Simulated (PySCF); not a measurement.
# C3H7I (SMILES CCCI) at 6 levels

Wanted: a comparison of 6 runs (BLYP/def2-SVP, CAM-B3LYP/def2-SVP, PBE/def2-SVP, SVWN5/def2-SVP, r2SCAN/def2-SVP, wB97X/def2-SVP) of C3H7I. The job is set up through a Python script.

The results are computed with PySCF 2.14.0.

1 further run of the same task is left out (set aside as unsound or not needed).

**1. The system as given**

C3H7I has 11 atoms, charge 0, and is taken as a singlet. As SMILES, `CCCI`. The C3–H11 distance was set to 1.414 Å, away from the relaxed value.

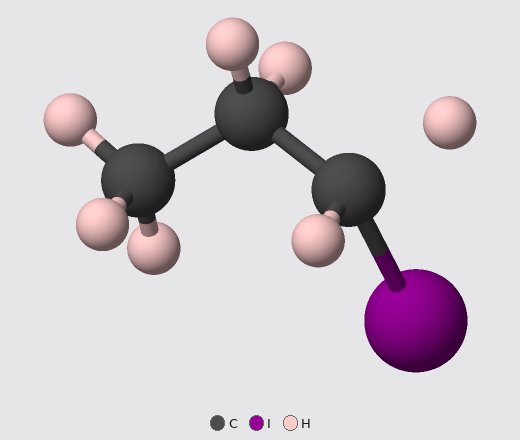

Viewed from a chosen angle; carbon dark grey, iodine purple, hydrogen pink.

**2. The energy at BLYP/def2-SVP (core potential) (run 1)**

File run.py:

```python
from pyscf import gto, dft

molecule = gto.M(
    atom='''
C     -0.432471     3.007955    -0.060596
C      0.302254     0.370653    -0.908894
C      0.056212    -1.631323     1.110467
I     -3.792404    -2.278743     2.259421
H     -0.125580     4.378573    -1.571432
H     -2.423487     3.088646     0.476653
H      0.686624     3.603029     1.571560
H     -0.797000    -0.183226    -2.569396
H      2.291569     0.363472    -1.499811
H      1.040570    -1.120908     2.844480
H      0.904990    -4.024361     0.279868
''',
    unit='bohr',
    verbose=4,
    ecp={'I': 'def2-svp'},
    basis='def2-svp',
    max_memory=1860,
    spin=0,
)

mf = dft.RKS(molecule, xc='blyp')
mf.conv_tol = 1e-10
mf.grids.level = 5
mf.kernel()
if not mf.converged:
    mf = mf.newton().run(mf.mo_coeff, mf.mo_occ)

e_tot = mf.e_tot
print('E = %.10f Eh' % e_tot)
```

On the command line:

```
$ OMP_NUM_THREADS=1 python run.py
```

Output:

```text
PySCF version 2.14.0

[... 89 lines left out ...]
converged SCF energy = -415.973038405195
E = -415.9730384052 Eh
```

It took 55 s on 1 thread of Intel Xeon at 2.70GHz, shared host; peak memory 0.54 GiB.

**3. A single-point energy at CAM-B3LYP/def2-SVP (core potential) (run 2)**

File run.py:

```python
from pyscf import gto, dft

mol = gto.M(
    atom='''
C   -0.228854   1.591741  -0.032066
C    0.159946   0.196141  -0.480966
C    0.029746  -0.863259   0.587634
I   -2.006854  -1.205859   1.195634
H   -0.066454   2.317041  -0.831566
H   -1.282454   1.634441   0.252234
H    0.363346   1.906641   0.831634
H   -0.421754  -0.096959  -1.359666
H    1.212646   0.192341  -0.793666
H    0.550646  -0.593159   1.505234
H    0.478900  -2.129600   0.148100
''',
    max_memory=1860,
    ecp={'I': 'def2-svp'},
    basis='def2-svp',
    spin=0,
    verbose=4,
)

mf = dft.RKS(mol, xc='cam-b3lyp')
mf.conv_tol = 1e-10
mf.grids.level = 5
mf.kernel()
if not mf.converged:
    mf = mf.newton().run(mf.mo_coeff, mf.mo_occ)

e_tot = mf.e_tot
print('E = %.10f Eh' % e_tot)
```

On the command line:

```
$ OMP_NUM_THREADS=1 python run.py
```

Output:

```text
PySCF version 2.14.0

[... 87 lines left out ...]
converged SCF energy = -416.036684060913
E = -416.0366840609 Eh
```

Wall time 62 s (1 thread of Intel Xeon at 2.70GHz, shared host); peak memory 0.54 GiB.

**4. A single-point energy at PBE/def2-SVP (core potential) (run 3)**

File run.py:

```python
from pyscf import gto, dft

molecule = gto.Mole()
molecule.atom = [
    ('C', (-0.228854, 1.591741, -0.032066)),
    ('C', (0.159946, 0.196141, -0.480966)),
    ('C', (0.029746, -0.863259, 0.587634)),
    ('I', (-2.006854, -1.205859, 1.195634)),
    ('H', (-0.066454, 2.317041, -0.831566)),
    ('H', (-1.282454, 1.634441, 0.252234)),
    ('H', (0.363346, 1.906641, 0.831634)),
    ('H', (-0.421754, -0.096959, -1.359666)),
    ('H', (1.212646, 0.192341, -0.793666)),
    ('H', (0.550646, -0.593159, 1.505234)),
    ('H', (0.478900, -2.129600, 0.148100)),
]
molecule.max_memory = 1860
molecule.verbose = 3
molecule.ecp = {'I': 'def2-svp'}
molecule.basis = 'def2-svp'
molecule.build()

ks = dft.RKS(molecule, xc='pbe')
ks.conv_tol = 1e-10
ks.grids.level = 5
ks.kernel()
if not ks.converged:
    ks = ks.newton().run(ks.mo_coeff, ks.mo_occ)

e_final = ks.e_tot
print('Final energy', e_final)
```

On the command line:

```
$ OMP_NUM_THREADS=1 python run.py
```

Output:

```text
converged SCF energy = -415.928795471757
Final energy -415.92879547175653
```

It took 39 s on 1 thread of Intel Xeon at 2.70GHz, shared host; peak memory 0.54 GiB.

Runs 4 to 5 aren't shown in full; the table further down has their settings and results.

**5. The energy at wB97X/def2-SVP (core potential) (run 6)**

File run.py:

```python
from pyscf import gto, dft

mol = gto.M(
    atom='''
C     -0.228854     1.591741    -0.032066
C      0.159946     0.196141    -0.480966
C      0.029746    -0.863259     0.587634
I     -2.006854    -1.205859     1.195634
H     -0.066454     2.317041    -0.831566
H     -1.282454     1.634441     0.252234
H      0.363346     1.906641     0.831634
H     -0.421754    -0.096959    -1.359666
H      1.212646     0.192341    -0.793666
H      0.550646    -0.593159     1.505234
H      0.478900    -2.129600     0.148100
''',
    spin=0,
    max_memory=1860,
    verbose=3,
    ecp={'I': 'def2-svp'},
    basis='def2-svp',
)

myscf = dft.RKS(mol, xc='wb97x')
myscf.grids.level = 5
myscf.conv_tol = 1e-10
myscf.kernel()
if not myscf.converged:
    myscf = myscf.newton().run(myscf.mo_coeff, myscf.mo_occ)

e_tot = myscf.e_tot
print(f'total energy: {e_tot:.8f} hartree')
```

On the command line:

```
$ OMP_NUM_THREADS=1 python run.py
```

Output:

```text
converged SCF energy = -416.128718415684
total energy: -416.12871842 hartree
```

It took 64 s on 1 thread of Intel Xeon at 2.70GHz, shared host; peak memory 0.54 GiB.

**6. The series**

| run | level | energy (Eh) | dipole moment (D) | HOMO energy (eV) | LUMO energy (eV) | wall time |
| --- | --- | --- | --- | --- | --- | --- |
| 1 | BLYP/def2-SVP (core potential) | -415.973038 | 1.73 | -5.64 | -1.35 | 55 s |
| 2 | CAM-B3LYP/def2-SVP (core potential) | -416.036684 | 1.81 | -8.25 | 0.56 | 62 s |
| 3 | PBE/def2-SVP (core potential) | -415.928795 | 1.81 | -5.84 | -1.48 | 39 s |
| 4 | SVWN5/def2-SVP (core potential) | -414.571585 | 1.88 | -5.96 | -1.65 | 23 s |
| 5 | r2SCAN/def2-SVP (core potential) | -416.149625 | 1.97 | -6.16 | -1.33 | 77 s |
| 6 | wB97X/def2-SVP (core potential) | -416.128718 | 1.81 | -9.26 | 1.58 | 64 s |

**7. Outcome**

| quantity | value |
| --- | --- |
| run 6: total energy | -416.12872 Eh |
| run 6: dipole moment | 1.81 D |
| run 6: HOMO energy | -9.26 eV |
| run 6: LUMO energy | 1.58 eV |
| run 6: HOMO–LUMO gap | 10.84 eV |

**Reading.** The dipole moment (its size) runs from 1.73 D (BLYP/def2-SVP) to 1.97 D (r2SCAN/def2-SVP). The HOMO–LUMO gap runs from 4.29 eV (BLYP/def2-SVP) to 10.84 eV (wB97X/def2-SVP). Totals of different functionals can't be ranked against each other. All runs together took 5.3 min, the longest 77 s.
